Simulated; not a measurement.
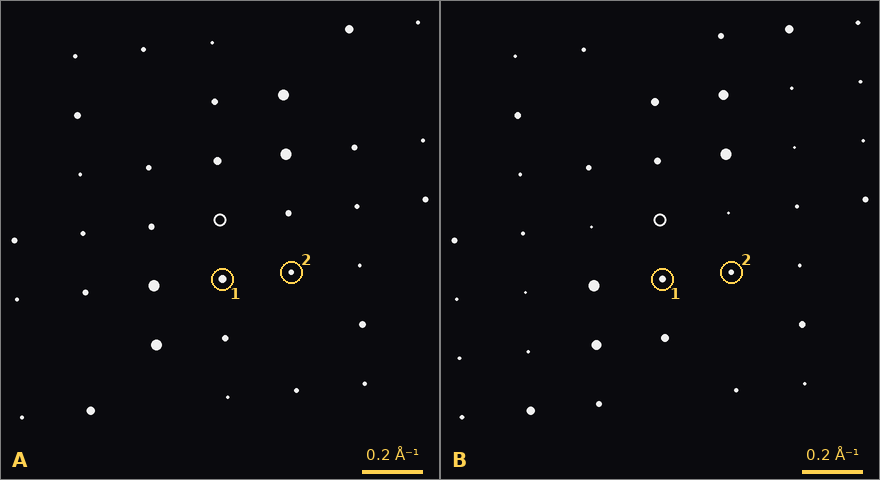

Kinematic electron diffraction patterns (120 kV, B = 0.5 Å², same scale) along [011] of the run's own cell, for the start and the end of one relaxation of MoSe4 with DFT, PAW plane waves, r2scan. k mesh 4×4×3. The start is a generated model structure, and the relaxation ends in the nearest stationary point of its symmetry, not necessarily the ground state. Spot 1 is -1 0 0 and spot 2 is -1 -1 1 in both.

Start structure:

```
CELL_PARAMETERS angstrom
5.87754 0.00000 0.00000
2.93877 -6.16130 0.00000
2.26951 0.00000 -6.02516
ATOMIC_POSITIONS crystal
Mo 0.06241 0.87518 0.75000
Mo 0.93759 0.12482 0.25000
Se 0.36236 0.82282 0.32203
Se 0.81482 0.82282 0.17797
Se 0.63764 0.17718 0.67797
Se 0.18518 0.17718 0.82203
Se 0.49503 0.55770 0.81004
Se 0.94727 0.55770 0.68996
Se 0.50497 0.44230 0.18996
Se 0.05273 0.44230 0.31004
```

**Which pattern belongs to the start structure, and which to the relaxed one?**

B is the start: its cell gives d(1) = 5.023 Å, d(2) = 3.362 Å and an angle of 51.2°. The spot positions hardly differ, so the intensities decide: those computed from the start structure match B, and A is the relaxed structure.

**Name reflections whose intensity changes strongly on relaxation.**

1 -2 2 goes from 0.034 to 8.5 % of the strongest spot; 2 0 0 goes from 24 to 9.3 % of the strongest spot; 1 0 0 goes from 13 to 23 % of the strongest spot.

**What did the relaxation do to the structure and the energy?**

The cell was held fixed; with the mean shift removed, the atoms moved by up to 0.38 Å relative to the cell; the space group stayed C2/c (No. 15); the free energy fell by 320 meV an atom.

Timing: the run behind this (10 atoms in its input) took 4.9 min on 2 threads of Arm Neoverse V1. The command was `dft run input.yaml --threads 2 --pin off --max-ram 3584MiB --backend cpu --events-out ev --progress --plain --runs-dir out`. The host was shared, and the program was a development build.
